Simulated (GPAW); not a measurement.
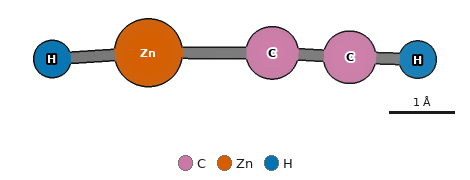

*The input geometry (ball-and-stick view, seen on its broad side). Sticks mark near contacts.*

Bond lengths as drawn: C–C 1.20 Å, C–H 1.06 Å, C–Zn 1.92 Å and H–Zn 1.49 Å.

Run report: C$_{2}$H$_{2}$Zn, geometry relaxation (part 1 of 5)

- system: C$_{2}$H$_{2}$Zn
- method: PBE/real-space grid, RKS, dispersion D3(0), scalar-relativistic datasets (GPAW 26.7.0)

The geometry comes from this level: GFN2-xTB.

The input (run.py)
```python
from ase.calculators.mixing import SumCalculator
from ase.io import read, write
from ase.optimize import LBFGSLineSearch
from dftd3.ase import DFTD3
from gpaw import GPAW

system = read("gs.xyz")
system.set_cell([14.0, 14.0, 14.0])
system.center()

dft = GPAW(mode="fd", h=0.16, xc="PBE", maxiter=150, txt="-")
system.calc = SumCalculator([DFTD3(method="PBE", damping="d3zero"), dft])

opt = LBFGSLineSearch(system, trajectory="gs.traj")
converged = opt.run(fmax=0.05, steps=60)
print("Converged:", converged)
print(f"Final energy: {system.get_potential_energy():.5f} eV")
print(f"r(C1-C0) = {system.get_distance(1, 0):.4f} Ang")
print(f"r(H4-Zn2): {system.get_distance(4, 2):.4f} Ang")
write("relaxed.xyz", system)
```

File gs.xyz
```
5

C     -1.285040     0.639040     0.651830
C     -0.307100     0.108910     0.192130
Zn     1.261650    -0.653890    -0.609970
H     -2.143850     1.085920     1.071110
H      2.474320    -1.179980    -1.305100
```

Run as:
```bash
python run.py
```

What the program printed
```
__  _  _
 | _ |_)|_||  |
 |__||  | ||/\| - 26.7.0

units:  Angstrom and eV
cores:  1
OpenMP: False

Versions:
  Python: 3.12.14
  ASE:    3.29.0
  Numpy:  2.5.5
  Scipy:  1.18.1
  Libxc:  7.0.0

        _gpaw.cpython-312-aarch64-linux-gnu.so

Input parameters:
  mode=FD(),
  h=0.16,
  maxiter=150,
  xc=XC(name='PBE')

Diagonalizing LCAO Hamiltonian
Converting LCAO to fd mode
          .---------------------------------.
         /|                                 |
        / |                                 |
       /  |                                 |
      /   |                                 |
     /    |                                 |
    /     |                                 |
   /      |                                 |
  /       |                                 |
 *        |                                 |
 |        |                                 |
 |        |       H                         |
 |        |        C                        |
 |        |          C                      |
 |        |              Zn                 |
 |        |                H                |
 |        |                                 |
 |        .---------------------------------.
 |       /                                 /
 |      /                                 /
 |     /                                 /
 |    /                                 /
 |   /                                 /
 |  /                                 /
 | /                                 /
 |/                                 /
 *---------------------------------*

Atoms  # Å, Bohr magnetons
|   | symbol |        x |        y |        z |    initial magnetic moments |
|---|--------|----------|----------|----------|-----------------------------|
| 0 |      C | 5.549725 | 7.686070 | 7.768825 | ( 0.0000,  0.0000,  0.0000) |
| 1 |      C | 6.527665 | 7.155940 | 7.309125 | ( 0.0000,  0.0000,  0.0000) |
| 2 |     Zn | 8.096415 | 6.393140 | 6.507025 | ( 0.0000,  0.0000,  0.0000) |
| 3 |      H | 4.690915 | 8.132950 | 8.188105 | ( 0.0000,  0.0000,  0.0000) |
| 4 |      H | 9.309085 | 5.867050 | 5.811895 | ( 0.0000,  0.0000,  0.0000) |

Unit cell  # Å
| periodic |         x |         y |         z |   lengths |    angles |
|----------|-----------|-----------|-----------|-----------|-----------|
|       no | 14.000000 |  0.000000 |  0.000000 | 14.000000 | 90.000000 |
|       no |  0.000000 | 14.000000 |  0.000000 | 14.000000 | 90.000000 |
|       no |  0.000000 |  0.000000 | 14.000000 | 14.000000 | 90.000000 |

Number of symmetries: 1
Symmetry operations  # r_c * U_cc + t_c -> r_c
|   | kind |            matrix            |
|---|------|------------------------------|
| 0 |  E   |  1, 0, 0,  0, 1, 0,  0, 0, 1 |

BZ-sampling:
  Number of BZ points: 1
  Number of IBZ points: 1

  Monkhorst-Pack size: [1, 1, 1]
  Monkhorst-Pack shift: [0, 0, 0]

K-points  # in reciprocal-cell coordinates
|   |                                coordinates |     weight |
|---|--------------------------------------------|------------|
| 0 | (  0.00000000,   0.00000000,   0.00000000) | 1.00000000 |

Uniform wave function grid shape: (np.int64(87), np.int64(87), np.int64(87))
Spin-components: 1 (collinear spins)
Bands:           18
Projectors:      22
Spin-degeneracy: 2
Datatype:        float64

  Storage: CPU
  Wave functions: 94_824_432 bytes (94_824_432 per core)

Parallelization:
  kpt:    1
  domain: 1
  band:   1

Density:
  Valence electrons: 22.0
  Components: 1
  Grid points: [88 88 88]
  Charge: 0.0  # |e|

Potential:
  Grid points: [88 88 88]

species:
  C:
    name:    Carbon
    Z:       6.0
    valence: 4
    core:    2
    charge:  0.0  # [|e|]
    file:    C.PBE.gz
    compensation charges:
      type: gauss
      rc: 0.20  # [Å]
      lmax: 2
    cutoffs:
      filter: 1.14  # [Å]
      core: 1.14  # [Å]
    projectors
    | kind |    occ | energy [eV] | rcut [Å] |
    |------|--------|-------------|----------|
    |   2s |  2.000 |     -13.751 |    0.635 |
    |   2p |  2.000 |      -5.284 |    0.635 |
    |    s |        |      13.461 |    0.635 |
    |    p |        |      21.927 |    0.635 |
    |    d |        |       0.000 |    0.635 |

    Using partial waves for C as LCAO basis

  Zn:
    name:    Zinc
    Z:       30.0
    valence: 12
    core:    18
    charge:  0.0  # [|e|]
    file:    Zn.PBE.gz
    compensation charges:
      type: gauss
      rc: 0.37  # [Å]
      lmax: 2
    cutoffs:
      filter: 2.14  # [Å]
      core: 2.28  # [Å]
    projectors
    | kind |    occ | energy [eV] | rcut [Å] |
    |------|--------|-------------|----------|
    |   4s |  2.000 |      -5.977 |    1.286 |
    |   4p |  0.000 |      -1.117 |    1.270 |
    |   3d | 10.000 |     -10.142 |    1.180 |
    |    s |        |      21.234 |    1.286 |
    |    p |        |      26.095 |    1.270 |
    |    d |        |      17.070 |    1.180 |

    Using partial waves for Zn as LCAO basis

  H:
    name:    Hydrogen
    Z:       1.0
    valence: 1
    core:    0
    charge:  0.0  # [|e|]
    file:    H.PBE.gz
    compensation charges:
      type: gauss
      rc: 0.15  # [Å]
      lmax: 2
    cutoffs:
      filter: 0.85  # [Å]
      core: 0.53  # [Å]
    projectors
    | kind |    occ | energy [eV] | rcut [Å] |
    |------|--------|-------------|----------|
    |   1s |  1.000 |      -6.494 |    0.476 |
    |    s |        |      20.717 |    0.476 |
    |    p |        |       0.000 |    0.476 |

    Using partial waves for H as LCAO basis

Reference energy: -50941.563208  # eV

eigensolver:
  PPCG
  Converge bands: occupied
  niter=2

density mixing:
  MSR1-Mixer
  Pratt-step length: 0.05
  Maximum mixing coefficient: 0.75
  Old densities: 10
  SVD Regularization: 0.005
  Good broyden scale: 1.0
  Trust region scale: 1.0
  Backstep threshold: 4.0
  History deletion threshold: 6.0
  Fourier metric: weight=20.0, sigma=0.015

occupation numbers:
  # Zero width

FastPoissonSolver using
    Stencil: 6*3+1=19 point O(h^6) finite-difference Laplacian
    FFT axes: []
    FST axes: [np.int64(0), np.int64(1), np.int64(2)]

xc functional:
  name: PBE with 2 nearest neighbor stencil
interpolation: tri-quintic # 5. degree polynomial

Initialization done in: 5.066 s

convergence criteria:
- Maximum [total energy] change in last 3 cyles: 0.0005 eV / valence electron
- Maximum integral of absolute [dens]ity change: 0.0001 electrons / valence electron
- Maximum integral of absolute [eigenst]ate change: 4e-08 eV^2 / valence electron
maximum number of iterations: 150

SCF iterations
|iter     |     time |      energy | eigst |  dens |
|---------|----------|-------------|-------|-------|
|iter:   1| 00:00:07 |  -27.545255 | +1.20 |       |
|iter:   2| 00:00:11 |  -26.758556 | -0.03 | -0.79 |
|iter:   3| 00:00:15 |  -23.263164 | +0.91 | -0.83 |
|iter:   4| 00:00:20 |  -23.109764 | +0.16 | -1.34 |
|iter:   5| 00:00:24 |  -23.088002 | -0.72 | -1.65 |
|iter:   6| 00:00:28 |  -23.084375 | -1.32 | -1.96 |
|iter:   7| 00:00:33 |  -23.083931c| -2.33 | -2.41 |
|iter:   8| 00:00:37 |  -23.084070c| -3.00 | -2.81 |
|iter:   9| 00:00:41 |  -23.084115c| -3.42 | -3.15 |
|iter:  10| 00:00:46 |  -23.084118c| -3.97 | -3.94 |
|iter:  11| 00:00:50 |  -23.084120c| -4.48 | -4.35c|
|iter:  12| 00:00:54 |  -23.084120c| -5.23 | -4.91c|
|iter:  13| 00:00:59 |  -23.084120c| -5.76 | -5.10c|
|iter:  14| 00:01:03 |  -23.084120c| -6.25 | -5.22c|
|iter:  15| 00:01:07 |  -23.084120c| -6.63 | -5.81c|
|iter:  16| 00:01:11 |  -23.084120c| -7.10 | -5.98c|
|iter:  17| 00:01:16 |  -23.084120c| -7.47c| -6.27c|

Converged in 17 steps
SCF loop duration: 71.069 s (4.181 s/step)
Energy contributions relative to reference atoms: (reference = -50941.563208)

Energy contributions:
  Kinetic:          21.355343
  Coulomb:         -23.504912
  Zero:              0.086587
  External:          0.000000
  Xc:              -21.021139
  Entropy:           0.000000
  Spinorbit:         0.000000
  ----------------------------
  Free energy:     -23.084120
  Extrapolated:    -23.084120

dipole moment: (0.025958, -0.021233, -0.000006)  # |e|*Ang

Fermi level: -4.281
Eigenvalues  # (at kpt = [0.000, 0.000, 0.000])
| band index |      eig [eV] | occ [0-2] |
|------------|---------------|-----------|
|          0 |       -18.149 |     2.000 |
|        ... |               |           |
|          3 |       -11.646 |     2.000 |
|          4 |       -11.645 |     2.000 |
|          5 |       -11.637 |     2.000 |
|          6 |       -11.635 |     2.000 |
|          7 |        -9.281 |     2.000 |
|          8 |        -7.873 |     2.000 |
|          9 |        -6.856 |     2.000 |
|         10 |        -6.856 |     2.000 |
|         11 |        -1.707 |     0.000 |
|         12 |        -1.701 |     0.000 |
|         13 |        -0.342 |     0.000 |
|         14 |         0.139 |     0.000 |
|         15 |         0.378 |     0.000 |
|         16 |         0.388 |     0.000 |
|         17 |         1.159 |     0.000 |

Gap: 5.149 eV
Transition (v -> c):
  (s=0, k=0, n=10, [0.00, 0.00, 0.00]) -> (s=0, k=0, n=11, [0.00, 0.00, 0.00])
No difference between direct/indirect transitions
vacuum-level: 0.000  # V

Forces  # eV/Ang
|        x |        y |        z |
|----------|----------|----------|
| -0.82352 |  0.41723 |  0.41763 |  # C    0
|  1.97662 | -1.02278 | -0.92088 |  # C    1
| -0.82561 |  0.46841 |  0.34053 |  # Zn   2
| -0.56355 |  0.30821 |  0.25934 |  # H    3
|  0.22515 | -0.14418 | -0.07119 |  # H    4

Force computation time: 0.181  # s
                 Step     Time          Energy          fmax
LBFGSLineSearch:    0 00:01:16      -23.100674        2.414942
          .---------------------------------.
         /|                                 |
        / |                                 |
       /  |                                 |
      /   |                                 |
     /    |                                 |
    /     |                                 |
   /      |                                 |
  /       |                                 |
 *        |                                 |
 |        |                                 |
 |        |       H                         |
 |        |        C                        |
 |        |           C                     |
 |        |              Zn                 |
 |        |                H                |
 |        |                                 |
 |        .---------------------------------.
 |       /                                 /
 |      /                                 /
 |     /                                 /
 |    /                                 /
 |   /                                 /
 |  /                                 /
 | /                                 /
 |/                                 /
 *---------------------------------*

Atoms  # Å, Bohr magnetons
|   | symbol |        x |        y |        z |    initial magnetic moments |
|---|--------|----------|----------|----------|-----------------------------|
| 0 |      C | 5.537815 | 7.692104 | 7.774863 | ( 0.0000,  0.0000,  0.0000) |
| 1 |      C | 6.555977 | 7.141291 | 7.295933 | ( 0.0000,  0.0000,  0.0000) |
| 2 |     Zn | 8.084718 | 6.399782 | 6.511842 | ( 0.0000,  0.0000,  0.0000) |
| 3 |      H | 4.682859 | 8.137357 | 8.191811 | ( 0.0000,  0.0000,  0.0000) |
| 4 |      H | 9.312280 | 5.865001 | 5.810889 | ( 0.0000,  0.0000,  0.0000) |

Unit cell  # Å
| periodic |         x |         y |         z |   lengths |    angles |
|----------|-----------|-----------|-----------|-----------|-----------|
|       no | 14.000000 |  0.000000 |  0.000000 | 14.000000 | 90.000000 |
|       no |  0.000000 | 14.000000 |  0.000000 | 14.000000 | 90.000000 |
|       no |  0.000000 |  0.000000 | 14.000000 | 14.000000 | 90.000000 |

Initialization done in: 1.795 s

convergence criteria:
- Maximum [total energy] change in last 3 cyles: 0.0005 eV / valence electron
- Maximum integral of absolute [dens]ity change: 0.0001 electrons / valence electron
- Maximum integral of absolute [eigenst]ate change: 4e-08 eV^2 / valence electron
maximum number of iterations: 150

SCF iterations
|iter     |     time |      energy | eigst |  dens |
|---------|----------|-------------|-------|-------|
|iter:   1| 00:01:20 |  -24.841441 | -0.55 |       |
|iter:   2| 00:01:24 |  -24.748307 | -1.59 | -1.89 |
|iter:   3| 00:01:28 |  -24.239853 | -1.50 | -1.94 |
|iter:   4| 00:01:33 |  -23.704328 | -1.97 | -2.29 |
|iter:   5| 00:01:37 |  -23.284575 | -2.38 | -2.54 |
|iter:   6| 00:01:41 |  -23.116772 | -3.27 | -3.10 |
|iter:   7| 00:01:45 |  -23.063949 | -3.91 | -3.39 |
|iter:   8| 00:01:49 |  -23.071724 | -4.60 | -3.91 |
|iter:   9| 00:01:54 |  -23.070736c| -5.40 | -4.38c|
|iter:  10| 00:01:58 |  -23.071432c| -5.85 | -4.80c|
|iter:  11| 00:02:02 |  -23.071262c| -6.30 | -5.18c|
|iter:  12| 00:02:06 |  -23.071295c| -6.94 | -5.58c|
|iter:  13| 00:02:11 |  -23.071315c| -7.38 | -6.00c|
|iter:  14| 00:02:14 |  -23.071318c| -7.50c| -6.23c|

Converged in 14 steps
SCF loop duration: 55.951 s (3.997 s/step)
Energy contributions relative to reference atoms: (reference = -50941.563208)

Energy contributions:
  Kinetic:          16.545886
  Coulomb:         -19.699706
  Zero:              0.083869
  External:          0.000000
  Xc:              -20.001367
  Entropy:           0.000000
  Spinorbit:         0.000000
  ----------------------------
  Free energy:     -23.071318
  Extrapolated:    -23.071318

dipole moment: (-0.007432, -0.004115, 0.015830)  # |e|*Ang

Fermi level: -4.301
Eigenvalues  # (at kpt = [0.000, 0.000, 0.000])
| band index |      eig [eV] | occ [0-2] |
|------------|---------------|-----------|
|          0 |       -18.014 |     2.000 |
|        ... |               |           |
|          3 |       -11.681 |     2.000 |
|          4 |       -11.679 |     2.000 |
|          5 |       -11.662 |     2.000 |
|          6 |       -11.661 |     2.000 |
|          7 |        -9.357 |     2.000 |
|          8 |        -7.856 |     2.000 |
|          9 |        -6.777 |     2.000 |
|         10 |        -6.777 |     2.000 |
|         11 |        -1.825 |     0.000 |
|         12 |        -1.822 |     0.000 |
|         13 |        -0.332 |     0.000 |
|         14 |         0.062 |     0.000 |
|         15 |         0.220 |     0.000 |
|         16 |         0.231 |     0.000 |
|         17 |         0.841 |     0.000 |
```

Run time: the GPAW run behind this (5 atoms in its input) took 12 min (wall time) on one thread of Arm Neoverse V1. The host was shared with other jobs, which can slow a run.
